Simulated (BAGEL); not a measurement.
# C2H2F2 (vinylidene fluoride): HF/STO-3G (density fitting with qzvpp-jkfit)

What is the vertical ionisation energy of C2H2F2 (vinylidene fluoride) at HF/STO-3G (density fitting with qzvpp-jkfit)? 

Program for the calculation: BAGEL 1.2.2.

## (1) The structure to begin with

C2H2F2: 6 atoms, total charge 0, spin state singlet. SMILES: `C=C(F)F`. Geometry: relaxed at PBE0-D4/def2-TZVP.

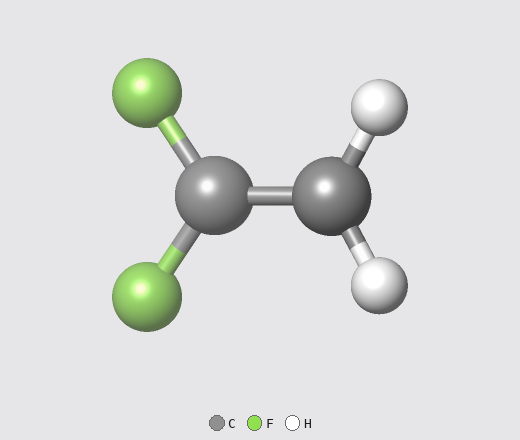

The structure, seen from a chosen angle (carbon grey, fluorine green, hydrogen white).

## (2) A single-point energy at HF/STO-3G (density fitting with qzvpp-jkfit)

File input.json:

```json
{ "bagel" : [

{
  "title" : "molecule",
  "basis" : "sto-3g",
  "df_basis" : "qzvpp-jkfit",
  "angstrom" : "true",
  "geometry" : [
    { "atom" : "C", "xyz" : [      -0.115900,       0.471000,      -0.544400 ] },
    { "atom" : "C", "xyz" : [       0.105000,      -0.394600,       0.420100 ] },
    { "atom" : "F", "xyz" : [      -0.454900,      -0.363600,       1.607600 ] },
    { "atom" : "F", "xyz" : [       0.919200,      -1.422100,       0.343000 ] },
    { "atom" : "H", "xyz" : [       0.394200,       0.360600,      -1.488400 ] },
    { "atom" : "H", "xyz" : [      -0.805600,       1.284800,      -0.384200 ] }
  ]
},

{
  "title" : "hf"
},

{
  "title" : "print",
  "file" : "orbitals.molden",
  "orbitals" : "true"
}

]}
```

Started as:

```sh
$ BAGEL_NUM_THREADS=1 BAGEL input.json > input.out
```

Log:

```text
* using 1 threads per process

  ===============================================================
  ===============================================================

  *** Geometry ***

  { "atom" : "C", "xyz" : [     -0.219019,      0.890061,     -1.028767 ] },
  { "atom" : "C", "xyz" : [      0.198421,     -0.745686,      0.793874 ] },
  { "atom" : "F", "xyz" : [     -0.859636,     -0.687104,      3.037924 ] },
  { "atom" : "F", "xyz" : [      1.737036,     -2.687380,      0.648176 ] },
  { "atom" : "H", "xyz" : [      0.744930,      0.681435,     -2.812668 ] },
  { "atom" : "H", "xyz" : [     -1.522363,      2.427920,     -0.726033 ] },

  Number of auxiliary basis functions:      340

  Since a DF basis is specified, we compute 2- and 3-index integrals:
    o Being stored without compression. Storage requirement is 0.001 GB

  Number of basis functions:       22
  Number of electrons      :       32

    * METHOD: MOLECULE                             0.07

  *** RHF ***

  === Nuclear Repulsion ===
   118.2531916271

      * DIIS with orbital gradients will be used.

  === RHF iteration (sto-3g) ===
      0       -271.89404730          0.02677918           0.01
      1       -271.98709729          0.00882045           0.01
      2       -271.99679275          0.00167181           0.01
      3       -271.99760861          0.00063095           0.01
      4       -271.99770972          0.00014831           0.01
      5       -271.99771842          0.00002145           0.01
      6       -271.99771860          0.00000721           0.01
      7       -271.99771862          0.00000135           0.01
      8       -271.99771862          0.00000028           0.01
      9       -271.99771862          0.00000007           0.01
     10       -271.99771862          0.00000002           0.01
     11       -271.99771862          0.00000001           0.01
    * SCF iteration converged.

    * Permanent dipole moment:
           (    0.040546,    -0.158813,     0.176984) a.u.

    * METHOD: HF                                   0.11

    * METHOD: PRINT                                0.00

  ===============================================================
```

It took 0.32 s on 1 thread of Arm Neoverse V1, shared host.

## (3) The doublet cation, same level

File hf.json:

```json
{ "bagel": [

{
  "title": "molecule",
  "basis": "sto-3g",
  "df_basis": "qzvpp-jkfit",
  "angstrom": true,
  "geometry": [
    { "atom": "C", "xyz": [      -0.115900,       0.471000,      -0.544400 ] },
    { "atom": "C", "xyz": [       0.105000,      -0.394600,       0.420100 ] },
    { "atom": "F", "xyz": [      -0.454900,      -0.363600,       1.607600 ] },
    { "atom": "F", "xyz": [       0.919200,      -1.422100,       0.343000 ] },
    { "atom": "H", "xyz": [       0.394200,       0.360600,      -1.488400 ] },
    { "atom": "H", "xyz": [      -0.805600,       1.284800,      -0.384200 ] }
  ]
},

{
  "title": "uhf",
  "charge": 1,
  "nopen": 1
},

{
  "title": "print",
  "file": "orbitals.molden",
  "orbitals": true
}

]}
```

Started as:

```sh
$ BAGEL_NUM_THREADS=1 BAGEL hf.json > hf.out
```

Log:

```text
* using 1 threads per process

  ===============================================================
  ===============================================================

  *** Geometry ***

  { "atom" : "C", "xyz" : [     -0.219019,      0.890061,     -1.028767 ] },
  { "atom" : "C", "xyz" : [      0.198421,     -0.745686,      0.793874 ] },
  { "atom" : "F", "xyz" : [     -0.859636,     -0.687104,      3.037924 ] },
  { "atom" : "F", "xyz" : [      1.737036,     -2.687380,      0.648176 ] },
  { "atom" : "H", "xyz" : [      0.744930,      0.681435,     -2.812668 ] },
  { "atom" : "H", "xyz" : [     -1.522363,      2.427920,     -0.726033 ] },

  Number of auxiliary basis functions:      340

  Since a DF basis is specified, we compute 2- and 3-index integrals:
    o Being stored without compression. Storage requirement is 0.001 GB

  Number of basis functions:       22
  Number of electrons      :       32

    * METHOD: MOLECULE                             0.07

  *** Open-shell HF ***

  === Nuclear Repulsion ===
   118.2531916271

      * DIIS with orbital gradients will be used.

  === UHF iteration (sto-3g) ===
      0       -271.55481152          0.06746821           0.01
      1       -271.70096653          0.02780447           0.01
      2       -271.72177116          0.01049894           0.01
      3       -271.72512563          0.00135463           0.01
      4       -271.72540638          0.00034071           0.01
      5       -271.72543480          0.00011292           0.01
      6       -271.72544130          0.00005377           0.01
      7       -271.72544287          0.00003242           0.01
      8       -271.72544365          0.00000539           0.01
      9       -271.72544366          0.00000295           0.01
     10       -271.72544366          0.00000159           0.01
     11       -271.72544367          0.00000063           0.01
     12       -271.72544367          0.00000015           0.01
     13       -271.72544367          0.00000005           0.01
     14       -271.72544367          0.00000003           0.01
     15       -271.72544367          0.00000002           0.01
     16       -271.72544367          0.00000001           0.01
    * SCF iteration converged.

    * S^2 (UHF) is 0.7596

    * Permanent dipole moment:
           (    0.209616,    -0.821289,     0.915134) a.u.

    * METHOD: UHF                                  0.24

    * METHOD: PRINT                                0.00

  ===============================================================
```

It took 0.44 s on 1 thread of Arm Neoverse V1, shared host.

## (4) Outcome

At HF/STO-3G (density fitting with qzvpp-jkfit):

| quantity | value |
| --- | --- |
| singlet C2H2F2: total energy | -271.99772 Eh |
| singlet C2H2F2: dipole moment | 0.61 D |
| singlet C2H2F2: HOMO energy | -8.19 eV |
| singlet C2H2F2: LUMO energy | 8.66 eV |
| singlet C2H2F2: HOMO–LUMO gap | 16.85 eV |
| doublet cation: total energy | -271.72544 Eh |
| doublet cation: ⟨S²⟩ | 0.760 |
| vertical ionisation energy (to the doublet cation) | 7.409 eV |

In words: Removing an electron at fixed nuclei costs 7.41 eV (171 kcal/mol). −ε(HOMO) before ionisation, 8.19 eV, is 0.78 eV above this ionisation energy. In a minimal basis such a difference can be off by several eV, whatever the method.
